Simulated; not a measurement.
# RuAl/GaN/RuAl: point defects in the barrier, part 4 of 7

Wanted: T(E) and conductance of RuAl/GaN/RuAl with and without defects. Both electrodes are RuAl B2(001) sqrt2 x sqrt2; the barrier is GaN rock salt(001) sqrt2 x sqrt2 (non-polar). In the first transport cell, after relaxation, the nearest pair of electrode and barrier is Ru–N at 2.16 Å, along the normal, at the lower face and Ru–N at 2.16 Å, along the normal, at the upper one. The defect repeats every 4.2 Å in its plane, so the defects form a dense ordered sheet. All share a net of side 4.243 Å, which strains the lower electrode by +0.0 % and the barrier by -0.6 %, against typed lattice constants near PBE's. The first steps treat the bulk electrodes alone.

PBE DFT, plane waves, PAW files (the session's first sound run).

So far, transmission at the Fermi level (a spin, zone mean): step 4 (T(E) of the junction, 76 atoms, inserted clean, spin none) 0.0752; step 5 (conductance on a fine mesh, 76 atoms, inserted clean, spin none) 0.0449. Also channels of the lower lead: step 4 2.92; step 5 2.89.

The structure was built from a prototype and need not be the compound's stable phase.

## (6) Relaxing the interfaces, 32 atoms, spin collinear, start atoms

This step: PBE DFT, plane waves, PAW files.

System of this step: RuAl/GaN/RuAl with Mn on Ga in the middle. The cell holds 32 atoms: 8 Al, 8 Ru, 8 N, 7 Ga and 1 Mn. Its edges and angles: a = 4.243 Å, b = 4.243 Å, c = 35.873 Å, α = 90.0°, β = 90.0°, γ = 90.0°. Vacuum lies along c.

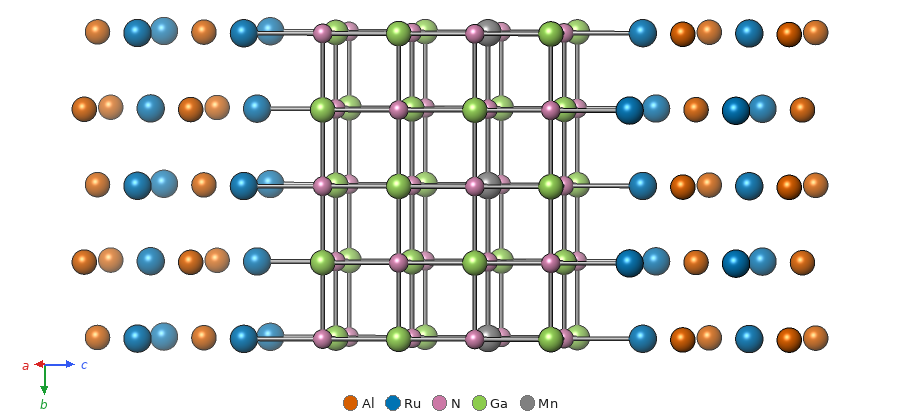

The cell of this step (aluminium orange, ruthenium blue, nitrogen pink, gallium green, manganese grey). 1×2×1 cells are drawn. Some periodic images of atoms are drawn too.

The lattice around the defect needs a relaxation of its own. A short slab in vacuum serves: only the barrier and the layers next to it are taken over, and later cells can add or drop layers in the barrier's middle. The dipole correction removes the field that unlike faces would set up across the vacuum.

input.yaml reads:

```yaml
crystal:
  lattice:
    - [4.243, 0.0, 0.0]
    - [0.0, 4.243, 0.0]
    - [0.0, 0.0, 35.8728164476]
  atoms:
    - { symbol: Al, position: [0.5, 0.0, 0.2230100893] }
    - { symbol: Al, position: [0.0, 0.5, 0.2230100893] }
    - { symbol: Ru, position: [0.0, 0.0, 0.2648220022] }
    - { symbol: Ru, position: [0.5, 0.5, 0.2648220022] }
    - { symbol: Al, position: [0.5, 0.0, 0.306633915] }
    - { symbol: Al, position: [0.0, 0.5, 0.306633915] }
    - { symbol: Ru, position: [0.0, 0.0, 0.3484458278] }
    - { symbol: Ru, position: [0.5, 0.5, 0.3484458278] }
    - { symbol: "N", position: [0.0, 0.0, 0.4103311276] }
    - { symbol: "N", position: [0.5, 0.5, 0.4103311276] }
    - { symbol: Ga, position: [0.5, 0.0, 0.4103311276] }
    - { symbol: Ga, position: [0.0, 0.5, 0.4103311276] }
    - { symbol: "N", position: [0.5, 0.0, 0.4701103759] }
    - { symbol: "N", position: [0.0, 0.5, 0.4701103759] }
    - { symbol: Ga, position: [0.0, 0.0, 0.4701103759] }
    - { symbol: Ga, position: [0.5, 0.5, 0.4701103759] }
    - { symbol: "N", position: [0.0, 0.0, 0.5298896241] }
    - { symbol: "N", position: [0.5, 0.5, 0.5298896241] }
    - { symbol: Mn, position: [0.5, 0.0, 0.5298896241], spin: 3.5 }
    - { symbol: Ga, position: [0.0, 0.5, 0.5298896241] }
    - { symbol: "N", position: [0.5, 0.0, 0.5896688724] }
    - { symbol: "N", position: [0.0, 0.5, 0.5896688724] }
    - { symbol: Ga, position: [0.0, 0.0, 0.5896688724] }
    - { symbol: Ga, position: [0.5, 0.5, 0.5896688724] }
    - { symbol: Ru, position: [0.5, 0.0, 0.6515541722] }
    - { symbol: Ru, position: [0.0, 0.5, 0.6515541722] }
    - { symbol: Al, position: [0.0, 0.0, 0.693366085] }
    - { symbol: Al, position: [0.5, 0.5, 0.693366085] }
    - { symbol: Ru, position: [0.5, 0.0, 0.7351779978] }
    - { symbol: Ru, position: [0.0, 0.5, 0.7351779978] }
    - { symbol: Al, position: [0.0, 0.0, 0.7769899107] }
    - { symbol: Al, position: [0.5, 0.5, 0.7769899107] }
magnetization:
  spin_polarized: true
kpoints:
  mp_grid: { grid: [6, 6, 1] }
scf:
  occupations: { method: fermi_dirac, width: 0.1 }
  max_iter: 150
hamiltonian:
  xc: pbe
efield:
  axis: 3
  dipole_correction: true
relax:
  f_tol: 0.04
  max_steps: 60
output:
  forces: true
```

Command:

```
$ dft run input.yaml --threads 8 --pin off --max-ram 40960MiB --backend cuda --events-out ev --progress --plain --runs-dir out
```

Numbers of over 12 decimals in the logs are rounded to 6 here.

Log:

```text
[...]
Crystal: 32 atoms, lattice volume = 645.820 Å³
Basis set: ecut = 420 eV, 12511 PW (Γ), exchange–correlation on 60×60×480 points (8 copies of the dense FFT grid, shifted against one another)
Bands: 183, of which v1, the nominal top of the filled ones, is band 149 counted from 1 (148 counted from 0)
Symmetry: 8 space group operations
k-points: 10 of 36
[...]
Starting moments: Σ|m| = 3.5 μB on 1 of 32 sites
[...]
SCF iter   1: F=—  HF=-84804.623397 eV  |F-HF|=—  |Δ(HF+E_count)|=         —  Δρ=5.11e-2 (↑5.00e-2 ↓5.11e-2)  dr2=1.03e2  dr2_m=2.87e-1  M=3.871 μB ∫|m|=4.005 μB  β_m=1.00  ethr=3.10e-3  p=0.000 e·Å  D=8.36e-8 V/Å  ΔV_dip=-0.00 eV  dr2_dipole=1.57e-3  V_vac-E_F(+/−)=7.03/7.03 eV  ⟨swp⟩=8.5  Hψ=16035  notcnv=0  defer=89
[...]
spin=Collinear: LDOS preconditioning applied to the charge; magnetization (m = ρ↑ − ρ↓) channel mixes plain (no charge-response kernel on spin).
SCF iter   2: F=—  HF=-84787.402607 eV  |F-HF|=—  |Δ(HF+E_count)|=    1.72e1  Δρ=2.70e-2 (↑2.70e-2 ↓2.70e-2)  dr2=2.98e1  dr2_m=2.42e-3  M=3.796 μB ∫|m|=4.063 μB  β_m=0.43  ethr=3.10e-3  p=0.006 e·Å  D=1.78e-3 V/Å  ΔV_dip=-0.06 eV  dr2_dipole=6.55e-3  V_vac-E_F(+/−)=5.05/5.11 eV  ⟨swp⟩=3.2  Hψ=7255  notcnv=0  defer=188
density mixer auto → msr1: a metal under ldos (density of states about μ 1.23 of a free-electron gas's, 162 screened modes)
[...]
SCF 1 converged in 11 iterations: F = -84781.843752 eV  dr2 = 6.27e-6
[...]
relax step   1: F+E_penalty+E_count = -84781.84375176 eV  Δ(F+E_penalty+E_count) = +0.000e0 eV  max|allowed force component| = 1.281e0 eV/Å  Δτ_max = 0.0000 Å  (11 SCF iters, dr2 threshold 4.00e-5 eV, accepted)
[...]
relax step   2: F+E_penalty+E_count = -84782.69572627 eV  Δ(F+E_penalty+E_count) = -8.520e-1 eV  max|allowed force component| = 6.107e-1 eV/Å  Δτ_max = 0.1978 Å  (6 SCF iters, dr2 threshold 1.00e-4 eV, accepted)
[...]
relax step   3: F+E_penalty+E_count = -84782.95183487 eV  Δ(F+E_penalty+E_count) = -2.561e-1 eV  max|allowed force component| = 5.716e-1 eV/Å  Δτ_max = 0.1553 Å  (8 SCF iters, dr2 threshold 2.33e-5 eV, accepted)
[...]
relax step   4: F+E_penalty+E_count = -84783.03703913 eV  Δ(F+E_penalty+E_count) = -8.520e-2 eV  max|allowed force component| = 4.257e-1 eV/Å  Δτ_max = 0.0550 Å  (6 SCF iters, dr2 threshold 7.43e-5 eV, accepted)
[...]
relax step   5: F+E_penalty+E_count = -84783.09663492 eV  Δ(F+E_penalty+E_count) = -5.960e-2 eV  max|allowed force component| = 2.084e-1 eV/Å  Δτ_max = 0.0880 Å  (6 SCF iters, dr2 threshold 1.00e-4 eV, accepted)
[...]
relax step   6: F+E_penalty+E_count = -84783.11484399 eV  Δ(F+E_penalty+E_count) = -1.821e-2 eV  max|allowed force component| = 2.360e-1 eV/Å  Δτ_max = 0.0657 Å  (6 SCF iters, dr2 threshold 1.04e-5 eV, accepted)
[...]
relax step   7: F+E_penalty+E_count = -84783.12517355 eV  Δ(F+E_penalty+E_count) = -1.033e-2 eV  max|allowed force component| = 5.188e-1 eV/Å  Δτ_max = 0.1951 Å  (7 SCF iters, dr2 threshold 1.34e-5 eV, accepted)
[...]
relax step   8: F+E_penalty+E_count = -84783.14438984 eV  Δ(F+E_penalty+E_count) = -1.922e-2 eV  max|allowed force component| = 1.242e-1 eV/Å  Δτ_max = 0.0693 Å  (6 SCF iters, dr2 threshold 1.00e-4 eV, accepted)
[...]
relax step   9: F+E_penalty+E_count = -84783.14777218 eV  Δ(F+E_penalty+E_count) = -3.382e-3 eV  max|allowed force component| = 2.752e-2 eV/Å  Δτ_max = 0.0258 Å  (10 SCF iters, accepted)
[...]
Levels:          The Fermi level and band energies are counted from a zero that moves with the ramp; work functions are not
[...]
--- Forces (eV/Å), atoms counted from 1 ---
  atom   1  Al    -0.00000000     0.00000000     0.00091042
  atom   2  Al    -0.00000000     0.00000000    -0.00700024
  atom   3  Ru     0.00000000     0.00000000     0.00137286
  atom   4  Ru     0.00000000     0.00000000     0.00137286
  atom   5  Al    -0.00000000     0.00000000    -0.00661870
  atom   6  Al     0.00000000     0.00000000    -0.01096542
  atom   7  Ru     0.00000000     0.00000000     0.01018274
  atom   8  Ru     0.00000000     0.00000000     0.01018274
  atom   9  N     -0.00000000     0.00000000     0.01014590
  atom  10  N     -0.00000000     0.00000000     0.01014590
  atom  11  Ga    -0.00000000     0.00000000    -0.00835514
  atom  12  Ga    -0.00000000     0.00000000    -0.02316963
  atom  13  N      0.00000000     0.00000000     0.01380553
  atom  14  N      0.00000000     0.00000000     0.02751681
  atom  15  Ga    -0.00000000     0.00000000    -0.01218189
  atom  16  Ga    -0.00000000     0.00000000    -0.01218189
  atom  17  N      0.00000000     0.00000000     0.01333210
  atom  18  N     -0.00000000     0.00000000     0.01333210
  atom  19  Mn    -0.00000000     0.00000000    -0.01399645
  atom  20  Ga    -0.00000000     0.00000000    -0.02102328
  atom  21  N      0.00000000     0.00000000    -0.00144356
  atom  22  N     -0.00000000     0.00000000     0.00440633
  atom  23  Ga     0.00000000     0.00000000    -0.00165212
  atom  24  Ga     0.00000000     0.00000000    -0.00165212
  atom  25  Ru    -0.00000000     0.00000000     0.00609203
  atom  26  Ru    -0.00000000     0.00000000    -0.00065541
  atom  27  Al    -0.00000000     0.00000000    -0.00374351
  atom  28  Al     0.00000000     0.00000000    -0.00374351
  atom  29  Ru    -0.00000000     0.00000000     0.00765115
  atom  30  Ru     0.00000000     0.00000000    -0.00136004
  atom  31  Al     0.00000000     0.00000000    -0.00036176
  atom  32  Al    -0.00000000     0.00000000    -0.00036176
  max |Σ_I F_I| component: 1.70e-5 eV/Å
--- Relaxed structure (9 steps of the walk, 9 accepted, 0 SCFs on fresh bases) ---
  F+E_penalty+E_count = -84783.14777218 eV   max|allowed force component| = 2.752e-2 eV/Å
  atoms:
    - { symbol: Al, position: [0.5, 0.0, 0.231284] }
    - { symbol: Al, position: [0, 0.5, 0.231495] }
    - { symbol: Ru, position: [0, 0.0, 0.266322] }
    - { symbol: Ru, position: [0.5, 0.5, 0.266322] }
    - { symbol: Al, position: [0.5, 0.0, 0.309163] }
    - { symbol: Al, position: [0, 0.5, 0.309930] }
    - { symbol: Ru, position: [0, 0.0, 0.350724] }
    - { symbol: Ru, position: [0.5, 0.5, 0.350724] }
    - { symbol: N, position: [0, 0.0, 0.412042] }
    - { symbol: N, position: [0.5, 0.5, 0.412042] }
    - { symbol: Ga, position: [0.5, 0.0, 0.397981] }
    - { symbol: Ga, position: [0, 0.5, 0.410312] }
    - { symbol: N, position: [0.5, 0.0, 0.476203] }
    - { symbol: N, position: [0, 0.5, 0.470496] }
    - { symbol: Ga, position: [0, 0.0, 0.470842] }
    - { symbol: Ga, position: [0.5, 0.5, 0.470842] }
    - { symbol: N, position: [0, 0.0, 0.530899] }
    - { symbol: N, position: [0.5, 0.5, 0.530899] }
    - { symbol: Mn, position: [0.5, 0.0, 0.531112] }
    - { symbol: Ga, position: [0, 0.5, 0.530693] }
    - { symbol: N, position: [0.5, 0.0, 0.587202] }
    - { symbol: N, position: [0, 0.5, 0.588557] }
    - { symbol: Ga, position: [0, 0.0, 0.594452] }
    - { symbol: Ga, position: [0.5, 0.5, 0.594452] }
    - { symbol: Ru, position: [0.5, 0.0, 0.647566] }
    - { symbol: Ru, position: [0, 0.5, 0.648571] }
    - { symbol: Al, position: [0, 0.0, 0.689336] }
    - { symbol: Al, position: [0.5, 0.5, 0.689336] }
    - { symbol: Ru, position: [0.5, 0.0, 0.732376] }
    - { symbol: Ru, position: [0, 0.5, 0.732863] }
    - { symbol: Al, position: [0, 0.0, 0.767480] }
    - { symbol: Al, position: [0.5, 0.5, 0.767480] }
```

Elapsed: 16 s, on 1 × NVIDIA GB200 with 8 threads of Arm Neoverse V2, shared host; peak memory 1.6 GiB.

Relaxation path:

```csv
step,energy less that of the first step (eV),largest force component (eV/Å)
1,0.0000,1.2809
2,-0.8520,0.6107
3,-1.1081,0.5716
4,-1.1933,0.4257
5,-1.2529,0.2084
6,-1.2711,0.2360
7,-1.2814,0.5188
8,-1.3006,0.1242
9,-1.3040,0.0275
```

Forces are held to the 8 operations that the run works with; a distortion that breaks them can't arise in this run.

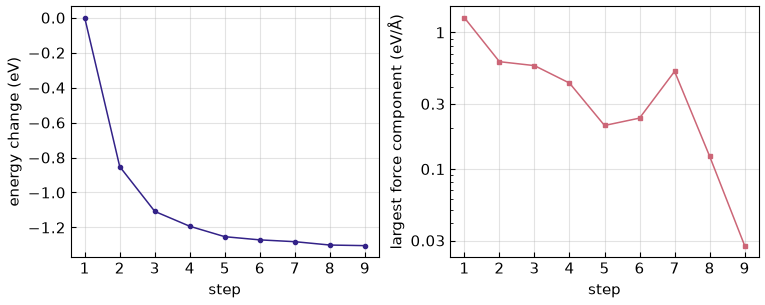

Energy and largest force along the relaxation.

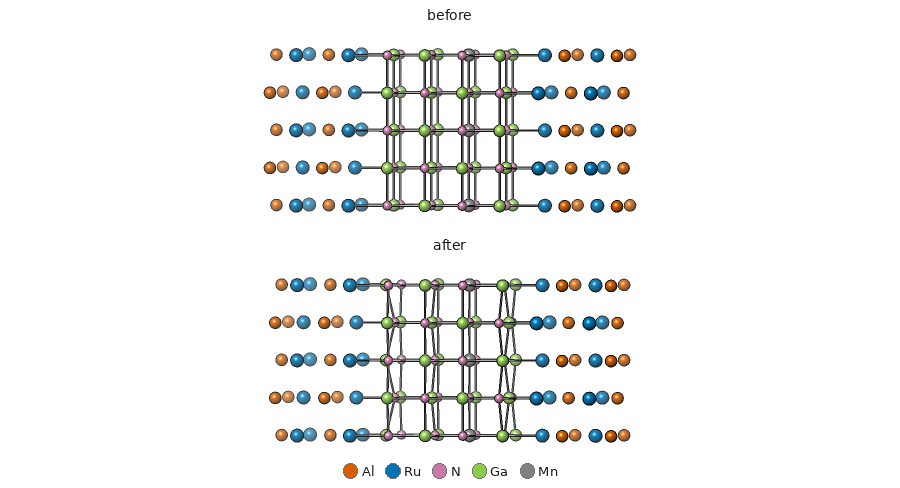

Before and after, at one scale.

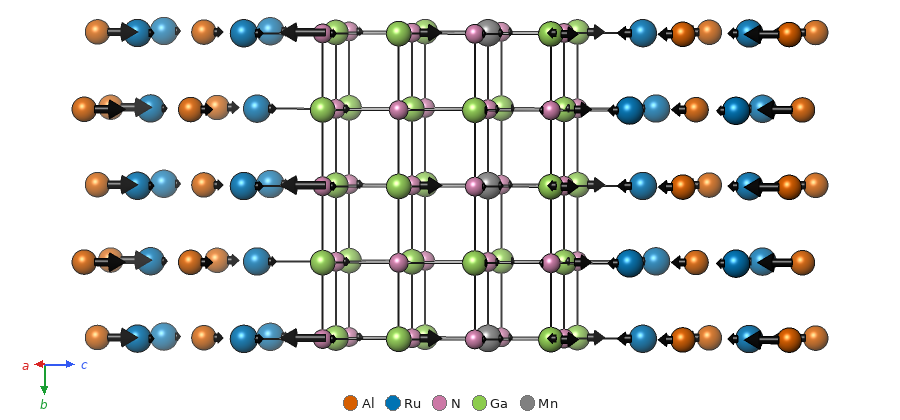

Displacements in the relaxation, exaggerated; the longest in the cell stands for 0.44 Å. 1×2×1 cells are drawn. Some periodic images of atoms are drawn too.

The atoms that moved most (Å):

```csv
atom,dx,dy,dz,length
Ga11,0.000,0.000,-0.443,0.443
Al32,0.000,0.000,-0.341,0.341
Al31,0.000,0.000,-0.341,0.341
Al2,0.000,0.000,0.304,0.304
Al1,0.000,0.000,0.297,0.297
N13,0.000,0.000,0.219,0.219
Ga23,0.000,0.000,0.172,0.172
Ga24,0.000,0.000,0.172,0.172
```

Numbers from this step:

```
free energy               : -84783.1478 eV
Fermi energy              : 7.438 eV
total moment              : 2.951 μB
absolute magnetization    : 3.928 μB
work function, upper face : 3.145 eV
dipole along the normal   : 0.001701 e·Å
dipole field              : 4.77e-4 V/Å
```

The largest force component on a free atom ends at 0.028 eV/Å. The work functions of the outer faces are 3.16 and 3.14 eV.

(Continued in part 5 of 7.)

[Logs are printed without paths, hosts, clocks, repeated set-up lines and the standing remarks that a program may print on its own settings, such as how far it seeks lower states.]

[Hosts, paths, dates, database ids (printed as entryN), source tags and the programs' standing remarks are cut or masked in the printed files.]
